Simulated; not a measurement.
# HfO2 (111) on Pb(111): work function and capacitance

Aim: how a film of HfO2 (111) changes the work function of Pb(111), and how thick it looks to a field.

Calculated with an electronic-structure code; plane-wave DFT, PBE, built-in PAW, in the first sound run; inputs show where later runs differ.

## 1. The structure

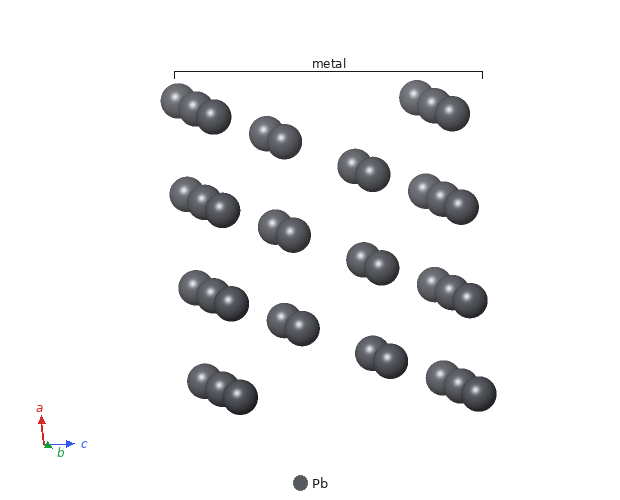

The starting structure, seen from the side, with the c axis across the page (lead dark grey). 3×2×1 cells are drawn. Some periodic images of atoms are drawn too.

The cell holds 4 atoms: 4 Pb. Its edges and angles: a = 3.592 Å, b = 3.592 Å, c = 26.398 Å, α = 90.0°, β = 90.0°, γ = 120.0°. Vacuum lies along c.

## 2. The bare metal

The metal alone, strained to the film's lattice, gives the work function from which the change is counted. The dipole correction removes the false field that a one-sided slab makes across the periodic vacuum, so each face gets a flat vacuum level of its own.

File input.yaml:

```yaml
crystal:
  lattice:
    - [3.59210245, 0.0, 0.0]
    - [-1.79605122, 3.11085197, 0.0]
    - [0.0, 0.0, 26.3976740824]
  atoms:
    - { symbol: Pb, position: [0.0, 0.0, 0.3409391286] }
    - { symbol: Pb, position: [0.66666667, 0.33333333, 0.4469797095] }
    - { symbol: Pb, position: [0.33333333, 0.66666667, 0.5530202905] }
    - { symbol: Pb, position: [0.0, 0.0, 0.6590608714] }
kpoints:
  mp_grid: { grid: [12, 12, 1] }
hamiltonian:
  xc: pbe
scf:
  occupations: { method: fermi_dirac, width: 0.1 }
  convergence: { dr2_threshold: 1.0e-09 }
efield:
  axis: 3
  dipole_correction: true
  ramp_position: 0.97
  ramp_width: 0.06
relax:
  f_tol: 0.005
  max_steps: 90
  constraints: [{ sites: [0, 1] }]
output:
  write_potential: true
  write_density: true
  volumetric_format: npy
```

Command:

```console
> dft run input.yaml --threads 4 --pin off --max-ram 12288MiB --backend cpu --events-out ev --progress --plain --runs-dir out
```

Numbers of over 12 decimals in the logs are rounded to 6 here.

What it wrote:

```text
Engine: dft, aarch64-unknown-linux-gnu
Pseudopotentials: kind: paw
Pseudopotential: Pb, paw, valence charge 14, recommended cutoff 420 eV (normal), Pb.paw
Functional definition: PBE
  parameter kappa = 0.804
  parameter beta = 0.066725
  exchange = pbe_x(kappa = kappa, mu = beta*pi^2/3)
  correlation = pbe_c(beta = beta)
Crystal: 4 atoms, lattice volume = 294.981 Å³
Basis set: ecut = 420 eV, 5669 PW (Γ), exchange–correlation on 50×50×360 points (8 copies of the dense FFT grid, shifted against one another)
Bands: 34, of which v1, the nominal top of the filled ones, is band 28 counted from 1 (27 counted from 0)
Symmetry: 6 space group operations
k-points: 19 of 144 (time reversal used)
Non-local potential: Pb, projectors of the file, l = 0: 2, l = 1: 2, l = 2: 2, l = 3: 2
PAW form: soft (Blöchl's): semilocal exchange-correlation on the pseudo side does not see the compensation charge
PAW one-centre angular grid: Pb, 590 points (default); XC on 64 Gauss nodes
Initial density: superposition of atomic densities (neutral atoms: chi_scale 0, normalization atom), corrected by the library's trained network
Initial wavefunctions: pseudopotential atomic-orbital guess
Functional: x = pbe(κ = 0.804, μ = 0.219515), c = pbe(β = 0.066725)
SCF iter   1: F=—  HF=-47625.318308 eV  |F-HF|=—  |Δ(HF+E_count)|=         —  Δρ=9.85e-4  dr2=9.43e-3  ethr=1.77e-3  p=0.000 e·Å  D=4.92e-14 V/Å  ΔV_dip=-0.00 eV  dr2_dipole=1.70e-8  V_vac-E_F(+/−)=3.73/3.73 eV  ⟨swp⟩=7.9  Hψ=3045  notcnv=0
efield: sawtooth ramp at fractional position 0.9700 (set: `efield.ramp_position`, or a place that a band, a saddle search or an elastic batch's reference lends), width 0.0600; the density the first Hamiltonian is built on has a dipole p = 0.000 e·Å; the dipole correction subtracts the counter field D = 4.92e-14 V/Å, which shifts the + side's vacuum level by -0.00 eV against the − side's; the planar-averaged density in the ramp window peaks in size at 1.3e-5 e/Å³
preconditioner: auto → LDOS  [metal: Δε(μ)=0.046 eV  Ē_g=15.724 eV  σ=0.100 eV  W_gap=0.11  n_scr=34 (ndim 8)  ℏωp=16.2 eV  f_vac=0.528  D(μ)=2.31/eV (n_scr^D=10)  β→1.0]
SCF iter   2: F=—  HF=-47625.319027 eV  |F-HF|=—  |Δ(HF+E_count)|=   7.18e-4  Δρ=4.53e-4  dr2=6.99e-4  ethr=1.68e-5  p=-0.000 e·Å  D=-4.54e-6 V/Å  ΔV_dip=0.00 eV  dr2_dipole=2.31e-8  V_vac-E_F(+/−)=3.84/3.84 eV  ⟨swp⟩=2.3  Hψ=1409  notcnv=0  defer=3
SCF iter   3: F=—  HF=-47625.319162 eV  |F-HF|=—  |Δ(HF+E_count)|=   1.35e-4  Δρ=3.22e-4  dr2=6.67e-4  ethr=1.25e-6  p=-0.000 e·Å  D=-3.69e-7 V/Å  ΔV_dip=0.00 eV  dr2_dipole=1.21e-12  V_vac-E_F(+/−)=3.86/3.86 eV  ⟨swp⟩=2.1  Hψ=1205  notcnv=0  defer=3
SCF iter   4: F=—  HF=-47625.319016 eV  |F-HF|=—  |Δ(HF+E_count)|=   1.46e-4  Δρ=4.45e-5  dr2=6.61e-6  ethr=1.19e-6  p=-0.000 e·Å  D=-6.42e-7 V/Å  ΔV_dip=0.00 eV  dr2_dipole=2.64e-11  V_vac-E_F(+/−)=3.86/3.86 eV  ⟨swp⟩=2.0  Hψ=1167  notcnv=0  defer=3
SCF iter   5: F=—  HF=-47625.319025 eV  |F-HF|=—  |Δ(HF+E_count)|=   8.56e-6  Δρ=1.52e-5  dr2=8.80e-7  ethr=1.18e-8  p=-0.000 e·Å  D=-5.60e-8 V/Å  ΔV_dip=0.00 eV  dr2_dipole=3.98e-12  V_vac-E_F(+/−)=3.86/3.86 eV  ⟨swp⟩=2.1  Hψ=1191  notcnv=0  defer=3
SCF iter   6: F=—  HF=-47625.319055 eV  |F-HF|=—  |Δ(HF+E_count)|=   3.00e-5  Δρ=3.49e-6  dr2=5.02e-8  ethr=1.57e-9  p=-0.000 e·Å  D=-3.49e-8 V/Å  ΔV_dip=0.00 eV  dr2_dipole=2.44e-12  V_vac-E_F(+/−)=3.86/3.86 eV  ⟨swp⟩=2.0  Hψ=1181  notcnv=0  defer=3
SCF iter   7: F=—  HF=-47625.319055 eV  |F-HF|=—  |Δ(HF+E_count)|=   3.19e-8  Δρ=9.86e-7  dr2=4.04e-9  ethr=8.96e-11  p=-0.000 e·Å  D=-1.05e-9 V/Å  ΔV_dip=0.00 eV  dr2_dipole=2.67e-15  V_vac-E_F(+/−)=3.86/3.86 eV  ⟨swp⟩=2.0  Hψ=1188  notcnv=0  defer=3
SCF iter   8: F=-47625.319055 eV  HF=-47625.319055 eV  |F-HF|=1.01e-9  |Δ(HF+E_count)|=   1.24e-8  Δρ=4.19e-7  dr2=6.75e-10  ethr=1.79e-12  p=-0.000 e·Å  D=-1.67e-10 V/Å  ΔV_dip=0.00 eV  dr2_dipole=1.27e-18  V_vac-E_F(+/−)=3.86/3.86 eV  ⟨swp⟩=8.6  Hψ=4120  notcnv=0
SCF 1 converged in 8 iterations: F = -47625.319055 eV  dr2 = 6.75e-10
  greatest PAW one-centre occupation: 0.979 electrons in one spin orbital (limit 2), on the Pb atom at site 3 (counted from 0), in its partial waves of l = 2
relax step   1: F+E_penalty+E_count = -47625.31905469 eV  Δ(F+E_penalty+E_count) = +0.000e0 eV  max|allowed force component| = 2.149e-1 eV/Å  Δτ_max = 0.0000 Å  (8 SCF iters, accepted)
Initial density: handed on by an earlier stage of this run
Initial wavefunctions: those handed on with the density
iter 1 solved again at ethr=2.86e-5 eV; its pass at ethr=3.10e-3 eV (dr2=1.60e-2 eV) is discarded
SCF iter   1: F=—  HF=-47625.333617 eV  |F-HF|=—  |Δ(HF+E_count)|=         —  Δρ=1.05e-3  dr2=1.56e-2  ethr=2.86e-5  p=-0.000 e·Å  D=-1.43e-8 V/Å  ΔV_dip=0.00 eV  dr2_dipole=2.33e-3  V_vac-E_F(+/−)=3.85/3.85 eV  ⟨swp⟩=2.0  Hψ=2698  notcnv=0  defer=2
efield: sawtooth ramp at fractional position 0.9700 (set: `efield.ramp_position`, or a place that a band, a saddle search or an elastic batch's reference lends), width 0.0600; the density the first Hamiltonian is built on has a dipole p = -0.000 e·Å; the dipole correction subtracts the counter field D = -1.43e-8 V/Å, which shifts the + side's vacuum level by +0.00 eV against the − side's; the planar-averaged density in the ramp window peaks in size at 4.0e-7 e/Å³
preconditioner: auto → LDOS  [metal: Δε(μ)=0.120 eV  Ē_g=15.719 eV  σ=0.100 eV  W_gap=0.28  n_scr=34 (ndim 8)  ℏωp=16.2 eV  f_vac=0.524  D(μ)=2.22/eV (n_scr^D=8)  β→1.0]
SCF iter   2: F=—  HF=-47625.332573 eV  |F-HF|=—  |Δ(HF+E_count)|=   1.04e-3  Δρ=3.53e-4  dr2=1.19e-3  ethr=2.79e-5  p=-0.001 e·Å  D=-6.35e-4 V/Å  ΔV_dip=0.02 eV  dr2_dipole=2.94e-4  V_vac-E_F(+/−)=3.88/3.87 eV  ⟨swp⟩=1.6  Hψ=658  notcnv=0  defer=2
SCF iter   3: F=—  HF=-47625.332586 eV  |F-HF|=—  |Δ(HF+E_count)|=   1.33e-5  Δρ=2.64e-4  dr2=3.56e-4  ethr=2.13e-6  p=-0.000 e·Å  D=-2.99e-4 V/Å  ΔV_dip=0.01 eV  dr2_dipole=3.24e-5  V_vac-E_F(+/−)=3.86/3.85 eV  ⟨swp⟩=2.0  Hψ=1191  notcnv=0  defer=2
SCF iter   4: F=—  HF=-47625.332499 eV  |F-HF|=—  |Δ(HF+E_count)|=   8.65e-5  Δρ=3.94e-5  dr2=1.28e-5  ethr=6.36e-7  p=-0.000 e·Å  D=-2.71e-4 V/Å  ΔV_dip=0.01 eV  dr2_dipole=1.67e-6  V_vac-E_F(+/−)=3.86/3.86 eV  ⟨swp⟩=2.0  Hψ=1169  notcnv=0  defer=2
SCF iter   5: F=—  HF=-47625.332505 eV  |F-HF|=—  |Δ(HF+E_count)|=   5.59e-6  Δρ=9.33e-6  dr2=3.16e-7  ethr=2.29e-8  p=-0.000 e·Å  D=-1.95e-4 V/Å  ΔV_dip=0.01 eV  dr2_dipole=5.01e-8  V_vac-E_F(+/−)=3.86/3.86 eV  ⟨swp⟩=2.8  Hψ=1239  notcnv=0  defer=2
[...]
SCF iter   1: F=—  HF=-47625.333987 eV  |F-HF|=—  |Δ(HF+E_count)|=         —  Δρ=3.77e-4  dr2=1.95e-3  ethr=3.40e-5  p=-0.000 e·Å  D=-1.81e-4 V/Å  ΔV_dip=0.00 eV  dr2_dipole=2.60e-4  V_vac-E_F(+/−)=3.86/3.85 eV  ⟨swp⟩=4.8  Hψ=1929  notcnv=0  defer=7
efield: sawtooth ramp at fractional position 0.9700 (set: `efield.ramp_position`, or a place that a band, a saddle search or an elastic batch's reference lends), width 0.0600; the density the first Hamiltonian is built on has a dipole p = -0.000 e·Å; the dipole correction subtracts the counter field D = -1.81e-4 V/Å, which shifts the + side's vacuum level by +0.00 eV against the − side's; the planar-averaged density in the ramp window peaks in size at 3.0e-7 e/Å³
preconditioner: auto → LDOS  [metal: Δε(μ)=0.132 eV  Ē_g=15.720 eV  σ=0.100 eV  W_gap=0.31  n_scr=34 (ndim 8)  ℏωp=16.2 eV  f_vac=0.523  D(μ)=2.20/eV (n_scr^D=8)  β→1.0]
SCF iter   2: F=—  HF=-47625.333848 eV  |F-HF|=—  |Δ(HF+E_count)|=   1.40e-4  Δρ=1.28e-4  dr2=2.58e-4  ethr=3.49e-6  p=-0.001 e·Å  D=-3.86e-4 V/Å  ΔV_dip=0.01 eV  dr2_dipole=9.47e-5  V_vac-E_F(+/−)=3.87/3.86 eV  ⟨swp⟩=1.0  Hψ=798  notcnv=0  defer=6
SCF iter   3: F=—  HF=-47625.333847 eV  |F-HF|=—  |Δ(HF+E_count)|=   6.52e-7  Δρ=9.11e-5  dr2=4.17e-5  ethr=4.60e-7  p=-0.001 e·Å  D=-3.86e-4 V/Å  ΔV_dip=0.01 eV  dr2_dipole=5.02e-6  V_vac-E_F(+/−)=3.86/3.85 eV  ⟨swp⟩=2.0  Hψ=1169  notcnv=0  defer=6
SCF iter   4: F=—  HF=-47625.333840 eV  |F-HF|=—  |Δ(HF+E_count)|=   7.30e-6  Δρ=1.74e-5  dr2=2.88e-6  ethr=7.45e-8  p=-0.001 e·Å  D=-3.42e-4 V/Å  ΔV_dip=0.01 eV  dr2_dipole=4.98e-7  V_vac-E_F(+/−)=3.86/3.85 eV  ⟨swp⟩=2.1  Hψ=1172  notcnv=0  defer=6
SCF iter   5: F=—  HF=-47625.333869 eV  |F-HF|=—  |Δ(HF+E_count)|=   2.93e-5  Δρ=3.68e-6  dr2=5.38e-8  ethr=5.14e-9  p=-0.001 e·Å  D=-3.20e-4 V/Å  ΔV_dip=0.01 eV  dr2_dipole=6.04e-9  V_vac-E_F(+/−)=3.86/3.85 eV  ⟨swp⟩=2.8  Hψ=1209  notcnv=0  defer=6
SCF iter   6: F=—  HF=-47625.333869 eV  |F-HF|=—  |Δ(HF+E_count)|=   6.03e-8  Δρ=1.25e-6  dr2=1.06e-8  ethr=9.61e-11  p=-0.001 e·Å  D=-3.13e-4 V/Å  ΔV_dip=0.01 eV  dr2_dipole=2.36e-9  V_vac-E_F(+/−)=3.86/3.85 eV  ⟨swp⟩=2.3  Hψ=1161  notcnv=0  defer=6
SCF iter   7: F=-47625.333869 eV  HF=-47625.333869 eV  |F-HF|=4.29e-10  |Δ(HF+E_count)|=   1.59e-9  Δρ=2.97e-7  dr2=2.65e-10  ethr=1.79e-12  p=-0.001 e·Å  D=-3.10e-4 V/Å  ΔV_dip=0.01 eV  dr2_dipole=1.13e-12  V_vac-E_F(+/−)=3.86/3.85 eV  ⟨swp⟩=6.7  Hψ=4326  notcnv=0
SCF 3 converged in 7 iterations: F = -47625.333869 eV  dr2 = 2.65e-10
relax step   3: F+E_penalty+E_count = -47625.33386892 eV  Δ(F+E_penalty+E_count) = -1.341e-3 eV  max|allowed force component| = 7.784e-3 eV/Å  Δτ_max = 0.0439 Å  (7 SCF iters, accepted)
SCF iter   1: F=—  HF=-47625.333900 eV  |F-HF|=—  |Δ(HF+E_count)|=         —  Δρ=9.45e-5  dr2=9.76e-5  ethr=2.34e-6  p=-0.001 e·Å  D=-3.10e-4 V/Å  ΔV_dip=0.01 eV  dr2_dipole=1.04e-5  V_vac-E_F(+/−)=3.86/3.85 eV  ⟨swp⟩=3.7  Hψ=1686  notcnv=0  defer=8
efield: sawtooth ramp at fractional position 0.9700 (set: `efield.ramp_position`, or a place that a band, a saddle search or an elastic batch's reference lends), width 0.0600; the density the first Hamiltonian is built on has a dipole p = -0.001 e·Å; the dipole correction subtracts the counter field D = -3.10e-4 V/Å, which shifts the + side's vacuum level by +0.01 eV against the − side's; the planar-averaged density in the ramp window peaks in size at 2.9e-7 e/Å³
preconditioner: auto → LDOS  [metal: Δε(μ)=0.133 eV  Ē_g=15.719 eV  σ=0.100 eV  W_gap=0.31  n_scr=34 (ndim 8)  ℏωp=16.2 eV  f_vac=0.523  D(μ)=2.19/eV (n_scr^D=8)  β→1.0]
SCF iter   2: F=—  HF=-47625.333900 eV  |F-HF|=—  |Δ(HF+E_count)|=   4.51e-7  Δρ=3.12e-5  dr2=1.02e-5  ethr=1.74e-7  p=-0.001 e·Å  D=-3.47e-4 V/Å  ΔV_dip=0.01 eV  dr2_dipole=3.23e-6  V_vac-E_F(+/−)=3.86/3.85 eV  ⟨swp⟩=1.5  Hψ=1006  notcnv=0  defer=8
SCF iter   3: F=—  HF=-47625.333900 eV  |F-HF|=—  |Δ(HF+E_count)|=   1.21e-7  Δρ=2.34e-5  dr2=2.87e-6  ethr=1.83e-8  p=-0.001 e·Å  D=-3.31e-4 V/Å  ΔV_dip=0.01 eV  dr2_dipole=3.48e-7  V_vac-E_F(+/−)=3.86/3.85 eV  ⟨swp⟩=2.1  Hψ=1174  notcnv=0  defer=8
SCF iter   4: F=—  HF=-47625.333925 eV  |F-HF|=—  |Δ(HF+E_count)|=   2.47e-5  Δρ=3.22e-6  dr2=9.76e-8  ethr=5.12e-9  p=-0.001 e·Å  D=-3.23e-4 V/Å  ΔV_dip=0.01 eV  dr2_dipole=1.88e-8  V_vac-E_F(+/−)=3.86/3.85 eV  ⟨swp⟩=2.1  Hψ=1169  notcnv=0  defer=8
SCF iter   5: F=—  HF=-47625.333925 eV  |F-HF|=—  |Δ(HF+E_count)|=   3.46e-8  Δρ=7.89e-7  dr2=2.85e-9  ethr=1.74e-10  p=-0.001 e·Å  D=-3.17e-4 V/Å  ΔV_dip=0.01 eV  dr2_dipole=6.53e-10  V_vac-E_F(+/−)=3.86/3.85 eV  ⟨swp⟩=2.8  Hψ=1185  notcnv=0  defer=8
SCF iter   6: F=-47625.333925 eV  HF=-47625.333925 eV  |F-HF|=3.71e-10  |Δ(HF+E_count)|=   5.26e-9  Δρ=2.23e-7  dr2=2.49e-10  ethr=1.79e-12  p=-0.001 e·Å  D=-3.16e-4 V/Å  ΔV_dip=0.01 eV  dr2_dipole=4.28e-11  V_vac-E_F(+/−)=3.86/3.85 eV  ⟨swp⟩=8.1  Hψ=3916  notcnv=0
SCF 4 converged in 6 iterations: F = -47625.333925 eV  dr2 = 2.49e-10
relax step   4: F+E_penalty+E_count = -47625.33392501 eV  Δ(F+E_penalty+E_count) = -5.609e-5 eV  max|allowed force component| = 1.127e-3 eV/Å  Δτ_max = 0.0097 Å  (6 SCF iters, accepted)
NSCF: frozen V_eff on 19 k-points
the band table was solved once a step of the walk had ended and its energy, with any forces and stress, was formed, with the checks that follow a solve (3066 applications of the Hamiltonian). They found nothing against the state; the energy, forces and stress were not computed again (output.eigenvalues in the input reference)
SCF converged after 6 iterations
Free energy (F): -47625.333925 eV
Harris-Foulkes:  -47625.333925 eV  (|F-HF|=3.71e-10)
Internal energy: -47625.262128 eV  (E = F + TS)
E sigma→0 (E₀):  -47625.298026 eV
Entropy (-TS):   -0.071797 eV (-17.949 meV/atom)
Fermi energy:    2.234887 eV
Dipole field:    D = -0.000308 V/Å  (p = -0.000503 e·Å, saw-weighted, corrected)
Work function:   Φ+ = 3.8611 eV   Φ− = 3.8530 eV
Levels:          The Fermi level and band energies are counted from a zero that moves with the ramp; work functions are not
--- Per-component energies (eV) ---
  E_band       = -629.969164
  E_kinetic    = 1151.738142
  E_local      = -41438.532790  (includes V_loc(G=0)·N_el)
  E_nonlocal   = 1397.942935
  E_hartree    = 20061.950750
  E_xc         = -880.978550
  E_vxc        = -526.985212  (∫ρ·V_xc dr)
  E_paw        = -41621.657500  (= ΣΔE_a)
  E_vpaw       = -1338.034701  (= ΣTr[D̂ρ^β])
  E_aug_tail   = 0.000194  (compensation charges beyond the density's cutoff)
  E_efield     = 0.000000  (sawtooth field / dipole correction)
  E_vefield    = 0.001299  (∫n·V_field dr)
  E_ewald      = 13704.274692
  E_smearing   = -0.071797  (= −TS)
  E_closure    = -0.000000  (closes the sum)
  Σ components = -47625.333925   (vs F -47625.333925, Δ=0.00e0)
--- Forces (eV/Å), atoms counted from 1 ---
  atom   1  Pb     0.00000000     0.00000000     0.05865778
  atom   2  Pb     0.00000000    -0.00000000    -0.06047825
  atom   3  Pb    -0.00000000     0.00000000     0.00069470
  atom   4  Pb     0.00000000    -0.00000000     0.00112684
  max |Σ_I F_I| component: 1.06e-6 eV/Å
--- Band table (eV; the first three rows and the last of 19) ---
  k-point 0: bands = [... 24 lower, -0.8740, 0.9562, 3.4741, 5.3105, 5.8798, 6.8010, 6.8314, 7.4855, ... 2 higher]
  k-point 1: bands = [... 24 lower, -0.7525, 1.0543, 3.5232, 5.3723, 5.9572, 6.2801, 6.6108, 6.8818, ... 2 higher]
  k-point 2: bands = [... 24 lower, -0.3977, 1.3203, 3.4272, 4.3933, 4.6932, 5.5035, 5.8593, 6.2452, ... 2 higher]
  k-point 18: bands = [... 24 lower, 0.0360, 0.0564, 0.2442, 0.9106, 0.9122, 1.3559, 2.1077, 2.1261, ... 2 higher]
--- Relaxed structure (4 steps of the walk, 4 accepted, 0 SCFs on fresh bases) ---
  F+E_penalty+E_count = -47625.33392501 eV   max|allowed force component| = 1.127e-3 eV/Å
  atoms:
    - { symbol: Pb, position: [0.0, 0.0, 0.340939] }
    - { symbol: Pb, position: [0.666667, 0.333333, 0.446980] }
    - { symbol: Pb, position: [0.333333, 0.666667, 0.559504] }
    - { symbol: Pb, position: [-1.3362525298322736e-18, 0, 0.663974] }
```

Run time: 15 s. Hardware: 4 threads of Arm Neoverse V1, shared host; peak memory 0.64 GiB.

The steps of the relaxation:

| step | energy less that of the first step (eV) | largest force component (eV/Å) |
| --- | --- | --- |
| 1 | 0.0000 | 0.2149 |
| 2 | -0.0135 | 0.0633 |
| 3 | -0.0148 | 0.0078 |
| 4 | -0.0149 | 0.0011 |

The run keeps the 6 symmetry operations that it works with, so distortions that break them were not tested.

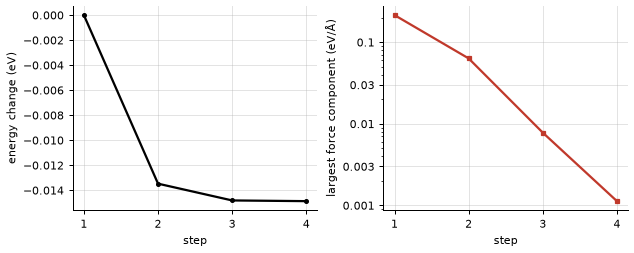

Energy and largest force along the relaxation.

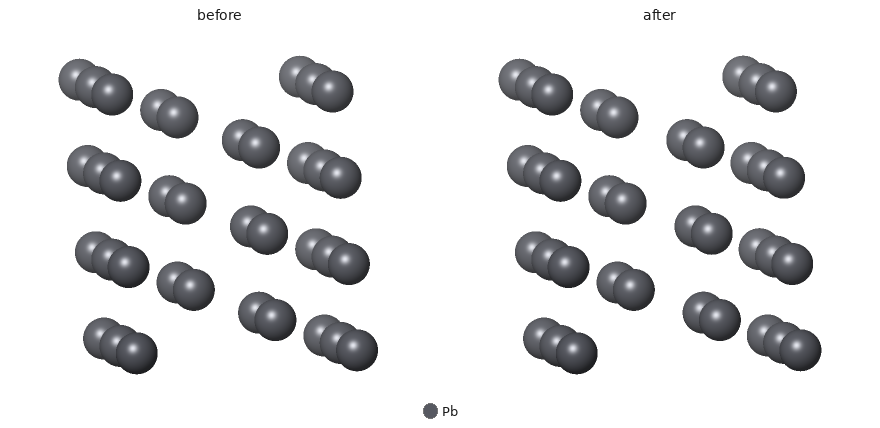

The structure before and after the relaxation, drawn at the same scale.

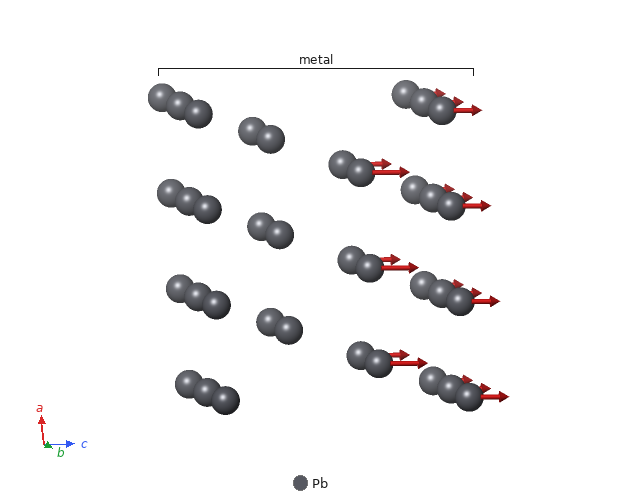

Displacements in the relaxation, exaggerated; the longest in the cell stands for 0.17 Å. 3×2×1 cells are drawn. Some periodic images of atoms are drawn too.

The atoms that moved most (Å):

| atom | dx | dy | dz | length |
| --- | --- | --- | --- | --- |
| Pb3 | 0.000 | 0.000 | 0.171 | 0.171 |
| Pb4 | 0.000 | 0.000 | 0.130 | 0.130 |

Final coordinates:

```cif
data_structure
_symmetry_space_group_name_H-M 'P 1'
_symmetry_Int_Tables_number 1
_cell_length_a 3.5921
_cell_length_b 3.5921
_cell_length_c 26.3977
_cell_angle_alpha 90.000
_cell_angle_beta 90.000
_cell_angle_gamma 120.000
_cell_volume 294.98
loop_
_atom_site_label
_atom_site_type_symbol
_atom_site_fract_x
_atom_site_fract_y
_atom_site_fract_z
_atom_site_occupancy
Pb1 Pb 0.00000 0.00000 0.34094 1
Pb2 Pb 0.66667 0.33333 0.44698 1
Pb3 Pb 0.33333 0.66667 0.55950 1
Pb4 Pb 0.00000 0.00000 0.66397 1
```

Numbers from this step:

```yaml
energy_at_zero_smearing: -47625.2980 eV
work_function_upper_face: 3.861 eV
dipole_along_the_normal: -5.03e-4 e·Å
```

Running mean over 2.799 and then 2.933 Å of the planar mean; the ramp of the sawtooth is left out. Table of electron's electrostatic potential energy less the Fermi level by z:

| z (Å) | electron's electrostatic potential energy less the Fermi level (eV) |
| --- | --- |
| 4 | 3.85 |
| 6 | 3.19 |
| 8 | -1.91 |
| 10 | -5.12 |
| 12 | -4.89 |
| 14 | -4.77 |
| 16 | -5.28 |
| 18 | -3.37 |
| 20 | 2.25 |
| 22 | 3.84 |

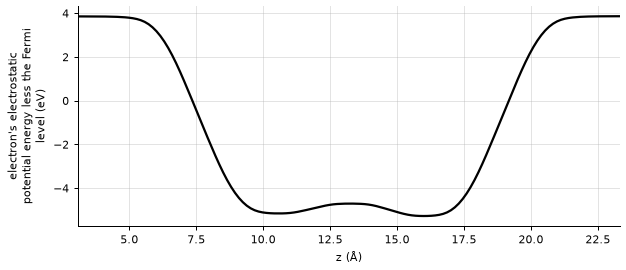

Electron's electrostatic potential energy less the Fermi level against z.

The relaxation took 4 steps and lowered the energy by 0.015 eV; the largest force on the free atoms ends at 0.0011 eV/Å.

The work function of the upper face is 3.86 eV.

(Continued in part 2 of 6.)

[Logs are printed without paths, hosts, clocks, repeated set-up lines and the standing remarks that a program may print on its own settings, such as how far it seeks lower states.]

[Hosts, paths, dates, database ids (printed as entryN), source tags and the programs' standing remarks are cut or masked in the printed files.]

[Maps of the electrostatic potential energy from the program leave out the sawtooth potential of an applied field or a dipole correction, so their vacuum need not be flat; planar profiles and work functions include it.]
